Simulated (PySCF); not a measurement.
**Geometry relaxation, with input and output: C₃H₁₀AlBO₂ (part 1 of 3)**

System: C₃H₁₀AlBO₂.
Method: PBE0-D3(BJ)/def2-SVP geometry optimisation, gas phase (PySCF 2.14.0).

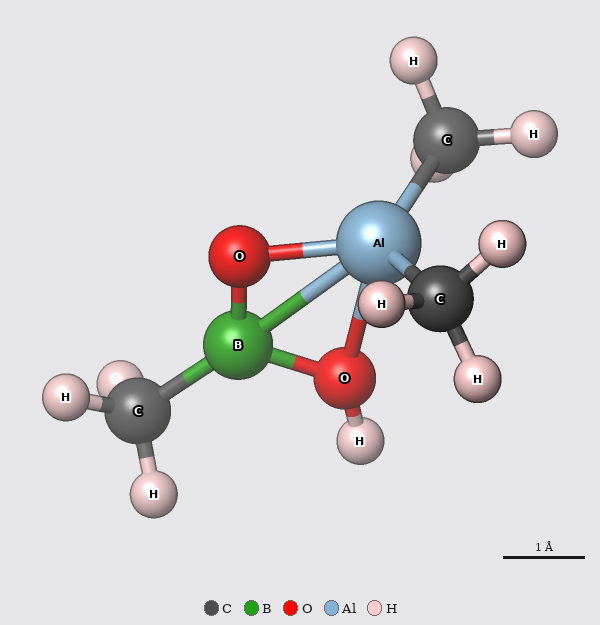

Fig. 1: The starting structure (ball-and-stick view, seen at a tilt). Sticks mark near contacts.

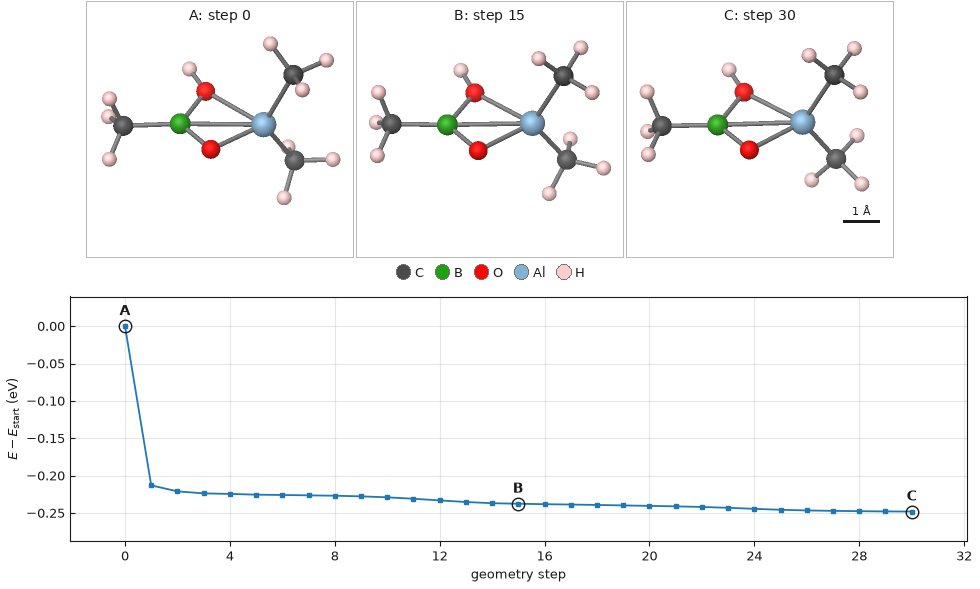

Fig. 2: Frames of the relaxation (ball-and-stick view, seen at a tilt) above the curves, on which the letters mark them (steps are counted from 0).

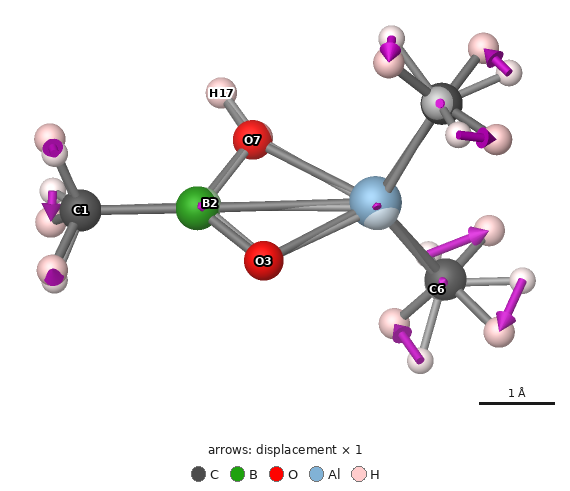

Fig. 3: Start (faint) and end (solid) with the displacements as pink arrows, at true length (ball-and-stick view, seen at a tilt). The two geometries are laid on each other by the best rigid fit. After 30 geometry steps the energy has fallen by 0.248 eV. The largest force component goes from 1.7 to 0.016 eV/Å. The atom that moves furthest after the best rigid fit is H15 (0.97 Å). By element the largest moves are H 0.97 Å, C 0.09 Å, B 0.09 Å, Al 0.08 Å, O 0.06 Å. Distances before and after: O3–Al4 1.753 → 1.828 Å, Al4–C5 2.007 → 1.955 Å, Al4–O7 2.068 → 2.022 Å, B2–Al4 2.340 → 2.383 Å. Among the angles that change: Al4–O7–H17 156.5° → 151.5°, C5–Al4–C6 127.4° → 123.0°, Al4–C6–H15 116.0° → 111.7°. (Atoms are counted from 1 in the order of the input.)

These pictures come from the run below.

**Input file**
```
{"job": {"xc": "PBE0", "basis": "def2-SVP", "d3": "d3bj", "grid": 2, "kind": "geom", "shake": 0.01}, "charge": 0, "multiplicity": 1}
C      0.595865    -0.163665     2.914242
B      0.366659    -0.036067     1.336539
O      1.185077     0.405706     0.412465
Al     0.154451     0.164862    -0.984843
C     -0.803006     1.816319    -1.604056
C      0.455042    -1.511396    -2.008735
O     -0.848521    -0.427015     0.724085
H      0.059889    -0.980156     3.332194
H      1.623221    -0.224624     3.188649
H      0.200148     0.757032     3.409148
H     -0.088530     2.585643    -1.886389
H     -1.451678     2.300030    -0.853155
H     -1.436725     1.626376    -2.485786
H      1.444279    -1.925799    -1.849039
H     -0.247240    -2.340226    -1.800618
H      0.366052    -1.285336    -3.065460
H     -1.584497    -0.761885     1.240847
```

The first line tells a small driver script what to run in PySCF; the rest is the geometry in Å.

Run as:
```bash
OMP_NUM_THREADS=1 python <driver script> task.json out
```

**Log**
```
step   0  E = -537.51529148  max force = 0.033566
step   1  E = -537.52311927  max force = 0.005346
step   2  E = -537.52341477  max force = 0.001673
step   3  E = -537.52351351  max force = 0.000976
step   4  E = -537.52353948  max force = 0.000728
step   5  E = -537.52357704  max force = 0.000586
step   6  E = -537.52359245  max force = 0.000684
step   7  E = -537.52361075  max force = 0.000596
step   8  E = -537.52362889  max force = 0.000866
step   9  E = -537.52365938  max force = 0.001154
step  10  E = -537.52370740  max force = 0.001478
step  11  E = -537.52377897  max force = 0.002104
step  12  E = -537.52385805  max force = 0.002650
step  13  E = -537.52393840  max force = 0.002166
step  14  E = -537.52399623  max force = 0.001519
step  15  E = -537.52402382  max force = 0.000860
step  16  E = -537.52404518  max force = 0.000549
step  17  E = -537.52406269  max force = 0.000725
step  18  E = -537.52408320  max force = 0.000754
step  19  E = -537.52410567  max force = 0.000829
step  20  E = -537.52412806  max force = 0.001034
step  21  E = -537.52415137  max force = 0.001033
step  22  E = -537.52418177  max force = 0.000822
step  23  E = -537.52422363  max force = 0.001363
step  24  E = -537.52427332  max force = 0.001538
step  25  E = -537.52431986  max force = 0.001124
step  26  E = -537.52435267  max force = 0.000607
step  27  E = -537.52437328  max force = 0.000473
step  28  E = -537.52438891  max force = 0.000492
step  29  E = -537.52440072  max force = 0.000514
step  30  E = -537.52440754  max force = 0.000305
optimisation converged
```

**Trajectory as extended XYZ (Å, eV, eV/Å), 31 frames, from step=0 to step=30**
```
17
Properties=species:S:1:pos:R:3:forces:R:3 step=0 energy=-14626.53609
C     0.5959   -0.1637    2.9142   -0.9597   1.6795  -1.1985
B     0.3667   -0.0361    1.3365    0.2294  -0.2653   1.7260
O     1.1851    0.4057    0.4125    1.2610   0.4625   0.2469
Al    0.1545    0.1649   -0.9848   -1.2518  -0.0798  -1.0550
C    -0.8030    1.8163   -1.6041   -0.0648  -0.7406   0.0894
C     0.4550   -1.5114   -2.0087   -0.5214   0.4396   0.4122
O    -0.8485   -0.4270    0.7241   -0.3774  -0.0963  -0.0282
H     0.0599   -0.9802    3.3322   -0.6655  -1.1576   0.6066
H     1.6232   -0.2246    3.1886    1.2330  -0.1421   0.1585
H     0.2001    0.7570    3.4091    0.1109  -0.3215  -0.2293
H    -0.0885    2.5856   -1.8864    0.4370   0.3697  -0.2589
H    -1.4517    2.3000   -0.8532    0.0589  -0.2534   0.1556
H    -1.4367    1.6264   -2.4858    0.0214  -0.0043  -0.0589
H     1.4443   -1.9258   -1.8490    0.6462  -0.1227   0.1223
H    -0.2472   -2.3402   -1.8006   -0.0944   0.2625   0.0972
H     0.3660   -1.2853   -3.0655   -0.0235  -0.0051  -0.7196
H    -1.5845   -0.7619    1.2409   -0.0392  -0.0250  -0.0663
17
Properties=species:S:1:pos:R:3:forces:R:3 step=1 energy=-14626.74909
C     0.5439   -0.1719    2.9764    0.0903  -0.0706   0.1801
B     0.3953   -0.0406    1.4288   -0.1135  -0.0349  -0.2749
O     1.2282    0.4139    0.5071   -0.0689  -0.0335  -0.1504
Al    0.1285    0.1642   -0.9452    0.0010   0.0068   0.0297
C    -0.7680    1.7452   -1.6598   -0.0059   0.1952   0.1191
C     0.4485   -1.4033   -2.0710    0.1657  -0.0671   0.0125
O    -0.8266   -0.4288    0.7482    0.1239   0.0399   0.1015
H     0.0015   -1.0289    3.4045    0.0053  -0.0320  -0.0348
H     1.6025   -0.2463    3.2653   -0.0173  -0.0057  -0.0365
H     0.1457    0.7289    3.4652   -0.0541   0.1295   0.0346
H    -0.0481    2.5226   -1.9720    0.0213  -0.0386   0.0068
H    -1.4178    2.2176   -0.9032   -0.0052   0.0138  -0.0084
H    -1.3931    1.5265   -2.5399   -0.0127  -0.0687  -0.0130
H     1.4542   -1.8298   -1.9158   -0.0235  -0.0279   0.0320
H    -0.2752   -2.2033   -1.8411   -0.0173  -0.0366   0.0101
H     0.3560   -1.1896   -3.1488   -0.0360   0.0581   0.0338
H    -1.5853   -0.7767    1.2215   -0.0530  -0.0276  -0.0421
17
Properties=species:S:1:pos:R:3:forces:R:3 step=2 energy=-14626.75713
C     0.5421   -0.1651    2.9710   -0.0104   0.0422   0.0483
B     0.3886   -0.0413    1.4170   -0.0455  -0.0222  -0.0829
O     1.2211    0.4133    0.4946   -0.0429  -0.0497  -0.0570
Al    0.1242    0.1578   -0.9510   -0.0255   0.0420  -0.0046
C    -0.7678    1.7549   -1.6439   -0.0136   0.0765   0.0665
C     0.4553   -1.4148   -2.0688    0.0815  -0.0471   0.0413
O    -0.8307   -0.4364    0.7397    0.0682   0.0159   0.0860
H     0.0040   -1.0251    3.3991    0.0067  -0.0101  -0.0150
H     1.6021   -0.2359    3.2527   -0.0010   0.0004  -0.0157
H     0.1398    0.7414    3.4562    0.0039  -0.0116  -0.0199
H    -0.0405    2.5251   -1.9548    0.0149  -0.0282  -0.0105
H    -1.4122    2.2286   -0.8833    0.0080  -0.0073  -0.0093
H    -1.3970    1.5374   -2.5226   -0.0032  -0.0149  -0.0006
H     1.4600   -1.8414   -1.9083   -0.0145   0.0015   0.0138
H    -0.2680   -2.2174   -1.8406   -0.0027   0.0055  -0.0062
H     0.3613   -1.1946   -3.1446   -0.0127   0.0179   0.0031
H    -1.5921   -0.7867    1.2078   -0.0112  -0.0107  -0.0373
17
Properties=species:S:1:pos:R:3:forces:R:3 step=3 energy=-14626.75982
C     0.5389   -0.1594    2.9623   -0.0208   0.0268  -0.0117
B     0.3812   -0.0432    1.4075    0.0007  -0.0192   0.0084
O     1.2132    0.4100    0.4843    0.0084  -0.0334   0.0002
Al    0.1182    0.1534   -0.9554   -0.0373   0.0502  -0.0245
C    -0.7678    1.7628   -1.6294   -0.0124  -0.0128   0.0030
C     0.4623   -1.4229   -2.0641    0.0149  -0.0099   0.0239
O    -0.8354   -0.4435    0.7338    0.0104   0.0007   0.0322
H     0.0056   -1.0218    3.3916    0.0060   0.0009   0.0037
H     1.6007   -0.2261    3.2369    0.0037   0.0043   0.0036
H     0.1345    0.7484    3.4426    0.0041  -0.0172  -0.0020
H    -0.0313    2.5230   -1.9419    0.0070  -0.0090  -0.0140
H    -1.4041    2.2379   -0.8640    0.0091  -0.0024   0.0028
H    -1.4025    1.5508   -2.5061   -0.0029   0.0165   0.0038
H     1.4663   -1.8461   -1.8951    0.0017   0.0114   0.0029
H    -0.2609   -2.2266   -1.8390   -0.0037   0.0103  -0.0091
H     0.3702   -1.2003   -3.1396    0.0088  -0.0117  -0.0081
H    -1.5990   -0.7967    1.1959    0.0022  -0.0054  -0.0151
17
Properties=species:S:1:pos:R:3:forces:R:3 step=4 energy=-14626.76053
C     0.5373   -0.1588    2.9601   -0.0148   0.0158  -0.0221
B     0.3777   -0.0454    1.4050    0.0165  -0.0181   0.0265
O     1.2099    0.4064    0.4813    0.0175  -0.0189   0.0140
Al    0.1145    0.1532   -0.9572   -0.0337   0.0374  -0.0281
C    -0.7687    1.7658   -1.6267   -0.0073  -0.0277  -0.0116
C     0.4655   -1.4241   -2.0624   -0.0027   0.0051   0.0074
O    -0.8381   -0.4462    0.7322   -0.0059  -0.0004   0.0097
H     0.0066   -1.0218    3.3912    0.0032   0.0004   0.0053
H     1.5998   -0.2234    3.2325    0.0021   0.0052   0.0049
H     0.1322    0.7487    3.4397    0.0001  -0.0101   0.0021
H    -0.0275    2.5204   -1.9419    0.0034  -0.0012  -0.0087
H    -1.3991    2.2434   -0.8583    0.0091   0.0050   0.0059
H    -1.4075    1.5593   -2.5016   -0.0044   0.0136   0.0053
H     1.4695   -1.8440   -1.8867    0.0048   0.0067   0.0037
H    -0.2578   -2.2282   -1.8398   -0.0021   0.0045  -0.0056
H     0.3782   -1.2043   -3.1389    0.0124  -0.0127  -0.0052
H    -1.6026   -0.8011    1.1916    0.0017  -0.0047  -0.0036
17
Properties=species:S:1:pos:R:3:forces:R:3 step=5 energy=-14626.76155
C     0.5330   -0.1599    2.9566    0.0033  -0.0027  -0.0122
B     0.3718   -0.0511    1.4018    0.0302  -0.0129   0.0243
O     1.2041    0.3983    0.4770    0.0151   0.0072   0.0273
Al    0.1066    0.1541   -0.9609   -0.0160   0.0017  -0.0186
C    -0.7708    1.7717   -1.6243    0.0025  -0.0257  -0.0201
C     0.4720   -1.4243   -2.0598   -0.0207   0.0201  -0.0189
O    -0.8439   -0.4513    0.7302   -0.0268   0.0004  -0.0288
H     0.0079   -1.0243    3.3915   -0.0011  -0.0013   0.0025
H     1.5966   -0.2193    3.2269   -0.0014   0.0058   0.0046
H     0.1255    0.7464    3.4356   -0.0070   0.0018   0.0032
H    -0.0208    2.5142   -1.9476   -0.0029   0.0072   0.0000
H    -1.3858    2.2573   -0.8487    0.0089   0.0138   0.0059
H    -1.4207    1.5770   -2.4935   -0.0069  -0.0008   0.0079
H     1.4760   -1.8364   -1.8671    0.0043  -0.0043   0.0070
H    -0.2513   -2.2298   -1.8432    0.0028  -0.0048   0.0012
H     0.3992   -1.2131   -3.1393    0.0122  -0.0045   0.0020
H    -1.6093   -0.8097    1.1849    0.0036  -0.0011   0.0127
17
Properties=species:S:1:pos:R:3:forces:R:3 step=6 energy=-14626.76197
C     0.5298   -0.1618    2.9558    0.0090  -0.0085  -0.0013
B     0.3695   -0.0547    1.4010    0.0250  -0.0063   0.0101
O     1.2019    0.3948    0.4763    0.0052   0.0137   0.0209
Al    0.1032    0.1552   -0.9627   -0.0017  -0.0143  -0.0018
C    -0.7715    1.7744   -1.6243    0.0065  -0.0091  -0.0116
C     0.4755   -1.4229   -2.0596   -0.0166   0.0158  -0.0206
O    -0.8466   -0.4537    0.7289   -0.0244   0.0019  -0.0352
H     0.0074   -1.0274    3.3917   -0.0016  -0.0018  -0.0003
H     1.5933   -0.2173    3.2275   -0.0028   0.0049   0.0020
H     0.1191    0.7433    3.4341   -0.0091   0.0044   0.0011
H    -0.0182    2.5109   -1.9543   -0.0044   0.0050  -0.0008
H    -1.3760    2.2665   -0.8447    0.0069   0.0116   0.0037
H    -1.4293    1.5843   -2.4884   -0.0078  -0.0076   0.0068
H     1.4788   -1.8319   -1.8561    0.0009  -0.0071   0.0066
H    -0.2478   -2.2295   -1.8470    0.0031  -0.0053   0.0019
H     0.4129   -1.2163   -3.1406    0.0083   0.0022   0.0038
H    -1.6118   -0.8139    1.1826    0.0036   0.0005   0.0147
17
Properties=species:S:1:pos:R:3:forces:R:3 step=7 energy=-14626.76247
C     0.5238   -0.1655    2.9555    0.0113  -0.0104   0.0112
B     0.3674   -0.0596    1.4004    0.0074   0.0054  -0.0114
O     1.2000    0.3918    0.4769   -0.0091   0.0131   0.0051
Al    0.1003    0.1568   -0.9645    0.0171  -0.0249   0.0249
C    -0.7711    1.7776   -1.6245    0.0086   0.0149   0.0046
C     0.4806   -1.4201   -2.0604   -0.0031   0.0024  -0.0110
O    -0.8491   -0.4569    0.7266   -0.0122   0.0028  -0.0307
H     0.0048   -1.0335    3.3908   -0.0003  -0.0021  -0.0034
H     1.5865   -0.2141    3.2317   -0.0029   0.0032  -0.0009
H     0.1058    0.7375    3.4316   -0.0089   0.0031  -0.0018
H    -0.0157    2.5064   -1.9672   -0.0047  -0.0024  -0.0066
H    -1.3595    2.2805   -0.8391    0.0033   0.0037  -0.0001
H    -1.4423    1.5904   -2.4787   -0.0076  -0.0116   0.0045
H     1.4817   -1.8271   -1.8415   -0.0034  -0.0071   0.0028
H    -0.2434   -2.2279   -1.8550    0.0001  -0.0015  -0.0007
H     0.4337   -1.2173   -3.1427    0.0018   0.0094   0.0031
H    -1.6134   -0.8193    1.1802    0.0027   0.0020   0.0103
```

Time and hardware: the PBE0-D3(BJ)/def2-SVP geometry optimisation behind this (17 atoms in its input) took 7 min (wall time) on one thread of Arm Neoverse V2, with a peak memory of 0.77 GiB. The host was shared with other jobs, which can slow a run.
